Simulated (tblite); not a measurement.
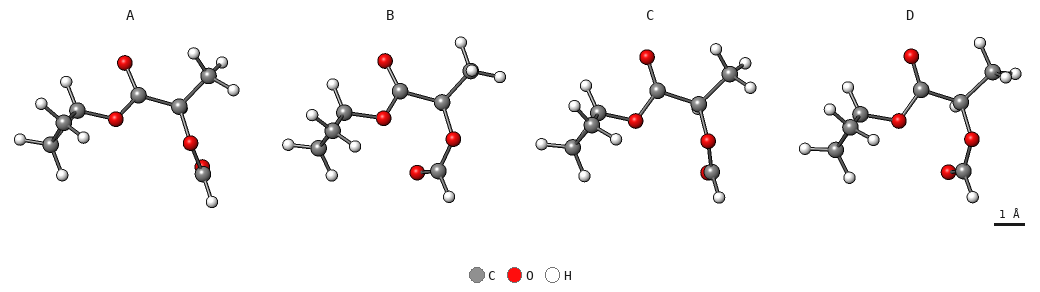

4 geometries from one relaxation of C7H10O4, in shuffled order. The picture is a ball-and-stick view, seen at a tilt.

The calculation used GFN2-xTB geometry optimisation, gas phase (tblite 0.8.0). 

> Put them in the order of the run, from the start to the converged end.

A, C, D, B. They are steps 0, 61, 100, 184, at +1.431 eV, +0.122 eV, +0.040 eV relative to the last. After 184 geometry steps the energy has fallen by 1.431 eV. The atom that moves furthest after the best rigid fit is an O atom (1.66 Å). By element the largest moves are O 1.66 Å, H 1.13 Å, C 0.89 Å. Near-neighbour distances that change, for instance: C–O 1.289 → 1.195 Å, C–O 1.391 → 1.321 Å, C–O 1.262 → 1.202 Å, C–H 1.061 → 1.103 Å. Among the angles between lasting bonds that change: O–C–H 124.8° → 108.5°, O–C–O 114.7° → 127.0°, C–C–O 121.3° → 111.7°. Among other motions, torsion angles change about C–C by about 60°, C–O by about 45°. Cost: 1.6 s on 1 thread of Arm Neoverse V1, on a shared host.
